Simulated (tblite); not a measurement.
## GePH₃Cl (charge −1): geometry relaxation

The run: geometry relaxation of GePH₃Cl, charge −1, SMILES [PH2][GeH-][Cl]. Method and program: GFN2-xTB geometry optimisation, gas phase (tblite 0.8.0).

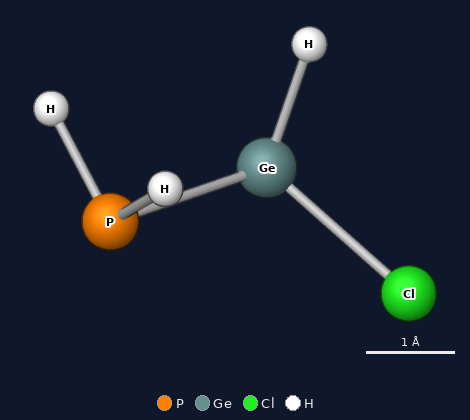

Figure 1. The input geometry (ball-and-stick view, seen at a tilt). Sticks mark near contacts.

Results in brief:

- outcome: converged
- total energy: −294.6276 eV
- hardware: 1 CPU thread, shared host
- peak memory: 0.18 GiB

Input:
```
{"job": {"xc": "GFN2-xTB", "basis": "xTB", "kind": "relax"}, "charge": -1, "multiplicity": 1}
P     -1.181600    -0.534900    -0.537700
Ge     0.873000     0.442200    -0.486900
Cl     2.399200    -1.106700    -0.307600
H     -1.159700    -0.898000     0.858200
H     -1.889600     0.718100    -0.293700
H      0.962000     1.381300     0.746100
```

The first line tells a small driver script what to run in tblite; the rest is the geometry in Å.

Launch command:
```bash
OMP_NUM_THREADS=1 python <driver script> task.json out
```

Output:
```
step      E/eV     max force
  0    -293.50452    4.347
  1    -293.92510    3.269
  2    -294.38933    1.296
  3    -294.43986    0.762
  4    -294.46988    0.352
  5    -294.47664    0.333
  6    -294.48808    0.339
  7    -294.49660    0.315
  8    -294.50120    0.150
  9    -294.50318    0.173
 10    -294.50569    0.190
 11    -294.51056    0.336
 12    -294.51619    0.394
 13    -294.52180    0.243
 14    -294.52408    0.068
 15    -294.52436    0.066
 16    -294.52489    0.088
 17    -294.52557    0.122
 18    -294.52650    0.121
 19    -294.52733    0.101
 20    -294.52798    0.098
 21    -294.52851    0.090
 22    -294.52898    0.094
 23    -294.52922    0.059
 24    -294.52931    0.029
 25    -294.52935    0.028
 26    -294.52941    0.039
 27    -294.52948    0.037
 28    -294.52953    0.025
 29    -294.52957    0.021
 30    -294.52961    0.029
 31    -294.52967    0.038
 32    -294.52975    0.042
 33    -294.52981    0.028
 34    -294.52984    0.016
 35    -294.52986    0.017
 36    -294.52990    0.028
 37    -294.52997    0.044
 38    -294.53010    0.062
 39    -294.53027    0.061
 40    -294.53040    0.034
 41    -294.53046    0.019
 42    -294.53048    0.019
 43    -294.53053    0.031
 44    -294.53066    0.056
 45    -294.53092    0.080
 46    -294.53132    0.084
 47    -294.53160    0.058
 48    -294.53175    0.023
 49    -294.53180    0.030
 50    -294.53183    0.029
 51    -294.53192    0.034
 52    -294.53217    0.089
 53    -294.53260    0.090
 54    -294.53402    0.224
 55    -294.52869    0.414
 56    -294.53477    0.225
 57    -294.52976    0.305
 58    -294.53619    0.032
 59    -294.53669    0.086
 60    -294.53697    0.122
 61    -294.53770    0.198
 62    -294.53934    0.319
 63    -294.54227    0.334
 64    -294.54524    0.677
 65    -294.55820    0.274
 66    -294.56296    0.816
 67    -294.58306    0.153
 68    -294.59565    0.272
 69    -294.59824    0.529
 70    -294.60744    0.351
 71    -294.61249    0.133
 72    -294.61712    0.217
 73    -294.62108    0.188
 74    -294.62553    0.141
 75    -294.62553    0.245
 76    -294.62720    0.037
 77    -294.62745    0.026
 78    -294.62755    0.041
 79    -294.62758    0.027
 80    -294.62761    0.009
 81    -294.62762    0.005
 82    -294.62763    0.004
 83    -294.62763    0.002
```

Trajectory as extended XYZ (Å, eV, eV/Å), 12 frames, from step=0 to step=83:
```
6
Properties=species:S:1:pos:R:3:forces:R:3 step=0 energy=-293.50452
P    -1.1816   -0.5349   -0.5377   -1.8170  -0.5040   1.8990
Ge    0.8730    0.4422   -0.4869    1.0530   2.1340  -3.6380
Cl    2.3992   -1.1067   -0.3076    0.4860  -0.9520   0.7810
H    -1.1597   -0.8980    0.8582   -0.4090   0.2730  -0.9450
H    -1.8896    0.7181   -0.2937    0.8070  -0.9610  -0.0910
H     0.9620    1.3813    0.7461   -0.1190   0.0100   1.9940
6
Properties=species:S:1:pos:R:3:forces:R:3 step=7 energy=-294.49660
P    -1.2377   -0.5802   -0.4982   -0.0030   0.1840   0.2560
Ge    0.9513    0.5706   -0.7849   -0.0580   0.0120   0.0760
Cl    2.3746   -1.1258   -0.2364   -0.1120   0.0560   0.0210
H    -1.1935   -0.8429    0.8569    0.0920   0.0410  -0.1780
H    -1.8360    0.6491   -0.2542    0.1020  -0.1670  -0.0920
H     0.9443    1.3312    0.8952   -0.0210  -0.1260  -0.0830
6
Properties=species:S:1:pos:R:3:forces:R:3 step=15 energy=-294.52436
P    -1.1978   -0.5724   -0.4843   -0.0250   0.0120   0.0190
Ge    0.9270    0.6203   -0.7732    0.0400  -0.0330   0.0090
Cl    2.3006   -1.1003   -0.2062    0.0140  -0.0020  -0.0200
H    -1.1329   -0.8114    0.8647    0.0540   0.0350  -0.0130
H    -1.8167    0.6392   -0.2719   -0.0350   0.0000  -0.0130
H     0.9229    1.2266    0.8493   -0.0480  -0.0110   0.0180
6
Properties=species:S:1:pos:R:3:forces:R:3 step=22 energy=-294.52898
P    -1.2023   -0.5640   -0.4831    0.0360  -0.0850  -0.0160
Ge    0.9353    0.6144   -0.7717   -0.0280   0.0070   0.0140
Cl    2.3046   -1.1094   -0.2108    0.0060  -0.0160  -0.0070
H    -1.0747   -0.7694    0.8660   -0.0020   0.0330  -0.0180
H    -1.8399    0.6372   -0.2818   -0.0190   0.0510   0.0170
H     0.8801    1.1931    0.8598    0.0070   0.0100   0.0100
6
Properties=species:S:1:pos:R:3:forces:R:3 step=30 energy=-294.52961
P    -1.2036   -0.5717   -0.4850    0.0200  -0.0100   0.0110
Ge    0.9301    0.6147   -0.7665   -0.0050  -0.0030  -0.0050
Cl    2.3035   -1.1132   -0.2166   -0.0030   0.0000  -0.0060
H    -1.0655   -0.7537    0.8651    0.0000  -0.0070   0.0060
H    -1.8388    0.6338   -0.2864   -0.0150   0.0180  -0.0170
H     0.8774    1.1922    0.8679    0.0030   0.0010   0.0120
6
Properties=species:S:1:pos:R:3:forces:R:3 step=37 energy=-294.52997
P    -1.1984   -0.5782   -0.4797   -0.0100   0.0390  -0.0170
Ge    0.9276    0.6172   -0.7618   -0.0040   0.0050   0.0000
Cl    2.2983   -1.1155   -0.2284    0.0080  -0.0030  -0.0020
H    -1.0621   -0.7430    0.8720   -0.0100   0.0050   0.0250
H    -1.8419    0.6302   -0.3040    0.0110  -0.0410  -0.0050
H     0.8797    1.1913    0.8802    0.0050  -0.0060  -0.0010
6
Properties=species:S:1:pos:R:3:forces:R:3 step=45 energy=-294.53092
P    -1.1796   -0.5905   -0.4616    0.0160  -0.0720   0.0310
Ge    0.9243    0.6315   -0.7435    0.0200   0.0000   0.0120
Cl    2.3013   -1.1142   -0.2702    0.0100   0.0110  -0.0060
H    -1.0845   -0.6939    0.9025   -0.0140   0.0140  -0.0370
H    -1.8637    0.5990   -0.3619   -0.0290   0.0560   0.0110
H     0.9055    1.1702    0.9131   -0.0020  -0.0090  -0.0110
6
Properties=species:S:1:pos:R:3:forces:R:3 step=52 energy=-294.53217
P    -1.1576   -0.6257   -0.4117   -0.0390   0.0780   0.0160
Ge    0.9193    0.6499   -0.6986   -0.0140  -0.0160  -0.0010
Cl    2.3357   -1.0936   -0.3642    0.0130   0.0100  -0.0050
H    -1.1469   -0.5671    0.9567   -0.0060  -0.0100   0.0030
H    -1.9091    0.5349   -0.4833    0.0570  -0.0540  -0.0090
H     0.9618    1.1036    0.9795   -0.0100  -0.0100  -0.0050
6
Properties=species:S:1:pos:R:3:forces:R:3 step=60 energy=-294.53697
P    -1.1400   -0.6677   -0.2927   -0.0460   0.0850   0.0740
Ge    0.8919    0.6545   -0.6245    0.0120   0.0060   0.0140
Cl    2.4281   -1.0212   -0.5325   -0.0240   0.0030  -0.0020
H    -1.2988   -0.3496    1.0371    0.0140  -0.0100  -0.1130
H    -1.8983    0.4285   -0.6740    0.0210  -0.0840   0.0180
H     1.0203    0.9575    1.0650    0.0230   0.0010   0.0090
6
Properties=species:S:1:pos:R:3:forces:R:3 step=67 energy=-294.58306
P    -1.0785   -0.6801   -0.0659   -0.0940   0.0250  -0.0670
Ge    0.8565    0.7193   -0.4421    0.0600   0.0280   0.0350
Cl    2.3917   -0.9168   -0.8216   -0.0130   0.0180  -0.0300
H    -1.4819    0.0870    0.9995   -0.0240   0.0580   0.0090
H    -1.8682    0.0684   -0.9342    0.0900  -0.1010   0.0720
H     1.1835    0.7243    1.2428   -0.0190  -0.0280  -0.0190
6
Properties=species:S:1:pos:R:3:forces:R:3 step=75 energy=-294.62553
P    -1.0424   -0.6231    0.2047   -0.1770   0.1660  -0.0320
Ge    0.8342    0.7967   -0.2411    0.0180   0.0190   0.0000
Cl    2.2381   -0.7799   -1.0993    0.0040  -0.0040   0.0000
H    -1.7167    0.4539    0.7775    0.0920  -0.1650  -0.0970
H    -1.6460   -0.3745   -1.0259    0.0550  -0.0170   0.1310
H     1.3359    0.5290    1.3625    0.0080   0.0020  -0.0020
6
Properties=species:S:1:pos:R:3:forces:R:3 step=83 energy=-294.62763
P    -1.0477   -0.6213    0.2070    0.0010   0.0000   0.0000
Ge    0.8349    0.7997   -0.2391    0.0000  -0.0020  -0.0010
Cl    2.2360   -0.7778   -1.0992   -0.0010   0.0010   0.0000
H    -1.7235    0.4454    0.7679    0.0000   0.0000   0.0000
H    -1.6419   -0.3771   -1.0191    0.0000   0.0010   0.0010
H     1.3452    0.5330    1.3610    0.0000   0.0010   0.0010
```

The GFN2-xTB geometry optimisation behind this (6 atoms in its input) took 0.31 s of wall time on one thread of Arm Neoverse V1. The machine was shared with other jobs, which can slow a run.
